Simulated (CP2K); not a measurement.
# CH7FSi2 (SMILES F[SiH2]C[SiH3]): GFN2-xTB

What is the energy change on altering one bond length of CH7FSi2 at GFN2-xTB? 

The results are computed with CP2K 2026.2.

4 further runs of the same task are left out: 3 that didn't finish, 1 set aside as unsound or not needed.

### 1 The system as given

The species is CH7FSi2 (11 atoms), meant as a singlet with charge 0. SMILES: `F[SiH2]C[SiH3]`. Geometry: relaxed at PBE0-D4/def2-TZVP. This is one conformer, not always the lowest.

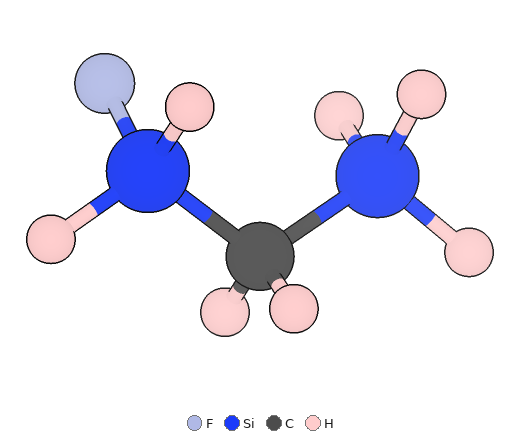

The structure, seen from a chosen angle (fluorine light blue, silicon blue, carbon dark grey, hydrogen pink).

### 2 The energy at GFN2-xTB

Contents of molecule.pdb:

```
HETATM    1 F    MOL A   1      -1.629   1.667   0.202  1.00  0.00           F
HETATM    2 Si   MOL A   1      -0.069   1.498   0.534  1.00  0.00          SI
HETATM    3 C    MOL A   1       0.349  -0.306   0.606  1.00  0.00           C
HETATM    4 Si   MOL A   1      -0.157  -1.307  -0.900  1.00  0.00          SI
HETATM    5 H    MOL A   1       0.694   2.173  -0.545  1.00  0.00           H
HETATM    6 H    MOL A   1       0.176   2.178   1.831  1.00  0.00           H
HETATM    7 H    MOL A   1       1.437  -0.385   0.723  1.00  0.00           H
HETATM    8 H    MOL A   1      -0.101  -0.751   1.499  1.00  0.00           H
HETATM    9 H    MOL A   1      -1.636  -1.388  -0.996  1.00  0.00           H
HETATM   10 H    MOL A   1       0.370  -0.666  -2.134  1.00  0.00           H
HETATM   11 H    MOL A   1       0.393  -2.686  -0.812  1.00  0.00           H
END
```

Contents of run.inp:

```
&FORCE_EVAL
    METHOD QUICKSTEP
    &DFT
        &QS
            METHOD XTB
            EPS_DEFAULT 1.0E-10
            &XTB
                GFN_TYPE TBLITE
                &TBLITE
                    METHOD GFN2
                &END TBLITE
                CHECK_ATOMIC_CHARGES F
            &END XTB
        &END QS
        &POISSON
            PERIODIC NONE
            POISSON_SOLVER ANALYTIC
        &END POISSON
        &SCF
            SCF_GUESS ATOMIC
            EPS_SCF 1.0E-07
            MAX_SCF 150
            ADDED_MOS 8
            &DIAGONALIZATION
                ALGORITHM STANDARD
            &END DIAGONALIZATION
            &MIXING
                METHOD DIRECT_P_MIXING
                ALPHA 0.4
            &END MIXING
            &SMEAR ON
                METHOD FERMI_DIRAC
                ELECTRONIC_TEMPERATURE [K] 300
            &END SMEAR
        &END SCF
        &PRINT
            &MOMENTS
                PERIODIC F
                REFERENCE COM
                MAX_MOMENT 1
            &END MOMENTS
            &MO ON
                ENERGIES T
                OCCUPATION_NUMBERS T
                NDIGITS 6
                &EACH
                    QS_SCF 0
                &END EACH
                ADD_LAST NUMERIC
            &END MO
            &HIRSHFELD OFF
            &END HIRSHFELD
        &END PRINT
    &END DFT
    &SUBSYS
        &CELL
            ABC 19.1 20.9 20
            PERIODIC NONE
        &END CELL
        &TOPOLOGY
            COORD_FILE_NAME molecule.pdb
            COORD_FILE_FORMAT PDB
            CONN_FILE_FORMAT OFF
            &CENTER_COORDINATES
            &END CENTER_COORDINATES
        &END TOPOLOGY
    &END SUBSYS
&END FORCE_EVAL
&GLOBAL
    PROJECT_NAME run
    RUN_TYPE ENERGY
    PRINT_LEVEL MEDIUM
&END GLOBAL
```

Run with:

```
OMP_NUM_THREADS=1 cp2k.psmp run.inp > run.out
```

Output:

```text
CP2K| version string:                                       CP2K version 2026.2
[...]
 GLOBAL| Method name                                                        CP2K
[...]
 GLOBAL| Run type                                                         ENERGY
[...]
                             - Atoms:                                         11
[...]
                             - Spherical basis functions:                     33
[...]
 Number of electrons:                                                         26
[...]
  *** SCF run converged in    18 steps ***
[...]
  Fermi energy:                                                -0.22056228176134
[...]
 TB_DIPOLE| Moment [Debye]          1.27329644      -0.38963580       0.10335075
 TB_DIPOLE| Derivative [a.u.]       0.00000000       0.00000000       0.00000000
[...]
 ENERGY| Total FORCE_EVAL ( QS ) energy [hartree]            -13.956788215426746
[...]
```

Run time: 0.3 s. Hardware: 1 thread of Arm Neoverse V1, shared host; peak memory 0.26 GiB.

### 3 The distorted shape, same level

Contents of molecule.pdb:

```
HETATM    1 F    MOL A   1      -2.131   3.833   0.117  1.00  0.00           F
HETATM    2 Si   MOL A   1      -0.571   3.664   0.449  1.00  0.00          SI
HETATM    3 C    MOL A   1       0.349  -0.306   0.606  1.00  0.00           C
HETATM    4 Si   MOL A   1      -0.157  -1.307  -0.900  1.00  0.00          SI
HETATM    5 H    MOL A   1       0.192   4.338  -0.630  1.00  0.00           H
HETATM    6 H    MOL A   1      -0.326   4.343   1.746  1.00  0.00           H
HETATM    7 H    MOL A   1       1.437  -0.385   0.723  1.00  0.00           H
HETATM    8 H    MOL A   1      -0.101  -0.751   1.499  1.00  0.00           H
HETATM    9 H    MOL A   1      -1.636  -1.388  -0.996  1.00  0.00           H
HETATM   10 H    MOL A   1       0.370  -0.666  -2.134  1.00  0.00           H
HETATM   11 H    MOL A   1       0.393  -2.686  -0.812  1.00  0.00           H
END
```

Contents of molecule.inp:

```
&GLOBAL
    PROJECT_NAME molecule
    RUN_TYPE ENERGY
    PRINT_LEVEL MEDIUM
&END GLOBAL

&FORCE_EVAL
    METHOD QS
    &DFT
        &QS
            METHOD XTB
            EPS_DEFAULT 1.0E-10
            &XTB
                GFN_TYPE TBLITE
                &TBLITE
                    METHOD GFN2
                &END TBLITE
                CHECK_ATOMIC_CHARGES F
            &END XTB
        &END QS
        &POISSON
            PERIODIC NONE
            POISSON_SOLVER ANALYTIC
        &END POISSON
        ! self-consistent field
        &SCF
            SCF_GUESS ATOMIC
            EPS_SCF 1.0E-07
            MAX_SCF 150
            ADDED_MOS 8
            &DIAGONALIZATION
                ALGORITHM STANDARD
            &END DIAGONALIZATION
            &MIXING
                METHOD DIRECT_P_MIXING
                ALPHA 0.4
            &END MIXING
            &SMEAR ON
                METHOD FERMI_DIRAC
                ELECTRONIC_TEMPERATURE [K] 300
            &END SMEAR
        &END SCF
        &PRINT
            &MOMENTS
                PERIODIC F
                REFERENCE COM
                MAX_MOMENT 1
            &END MOMENTS
            &MO ON
                ENERGIES T
                OCCUPATION_NUMBERS T
                NDIGITS 6
                &EACH
                    QS_SCF 0
                &END EACH
                ADD_LAST NUMERIC
            &END MO
            &HIRSHFELD OFF
            &END HIRSHFELD
        &END PRINT
    &END DFT
    ! atoms, cell and kinds
    &SUBSYS
        &CELL
            ABC 19.6 23 19.9
            PERIODIC NONE
        &END CELL
        &TOPOLOGY
            COORD_FILE_NAME molecule.pdb
            COORD_FILE_FORMAT PDB
            CONN_FILE_FORMAT OFF
            &CENTER_COORDINATES
            &END CENTER_COORDINATES
        &END TOPOLOGY
    &END SUBSYS
&END FORCE_EVAL
```

Run with:

```
OMP_NUM_THREADS=1 cp2k.psmp -i molecule.inp -o molecule.out
```

Output:

```text
CP2K| version string:                                       CP2K version 2026.2
[...]
 GLOBAL| Method name                                                        CP2K
[...]
 GLOBAL| Run type                                                         ENERGY
[...]
                             - Atoms:                                         11
[...]
                             - Spherical basis functions:                     33
[...]
 Number of electrons:                                                         26
[...]
  *** SCF run converged in   107 steps ***
[...]
  Fermi energy:                                                -0.32425354682394
[...]
 TB_DIPOLE| Moment [Debye]          1.10598899       2.75947778       0.79328568
 TB_DIPOLE| Derivative [a.u.]       0.00000000       0.00000000       0.00000000
[...]
 ENERGY| Total FORCE_EVAL ( QS ) energy [hartree]            -13.800445866700622
[...]
```

Run time: 0.5 s. Hardware: 1 thread of Arm Neoverse V1, shared host; peak memory 0.26 GiB.

### 4 Outcome

At GFN2-xTB:

```
                                                          quantity          value
                                         first shape: total energy   -13.95679 Eh
            first shape: dipole moment (from atomic charges alone)         1.34 D
                                          first shape: HOMO energy      -10.94 eV
                                          first shape: LUMO energy       -5.11 eV
                                        first shape: HOMO–LUMO gap        5.83 eV
                                    first shape: dispersion energy  -17.75 kJ/mol
                                     distorted shape: total energy   -13.80045 Eh
        distorted shape: dipole moment (from atomic charges alone)         3.08 D
                                      distorted shape: HOMO energy       -8.93 eV
                                      distorted shape: LUMO energy       -8.72 eV
                                    distorted shape: HOMO–LUMO gap        0.21 eV
                                distorted shape: dispersion energy  -13.57 kJ/mol
energy change with the Si2–C3 bond stretched from 1.853 to 4.078 Å       4.254 eV
```

**Reading.** One bond (distorted shape) is far stretched, which a spin-restricted single reference describes badly. With the Si2–C3 bond stretched from 1.853 to 4.078 Å the energy rises by 4.25 eV (98 kcal/mol). The first shape isn't relaxed at this level, so the change isn't measured from a minimum. A restricted reference can't describe the breaking bond well at this length. The dipole (first shape) comes from point charges on the atoms alone, without atomic dipoles, so it is partial. The dipole (distorted shape) comes from point charges on the atoms alone, without atomic dipoles, so it is partial.
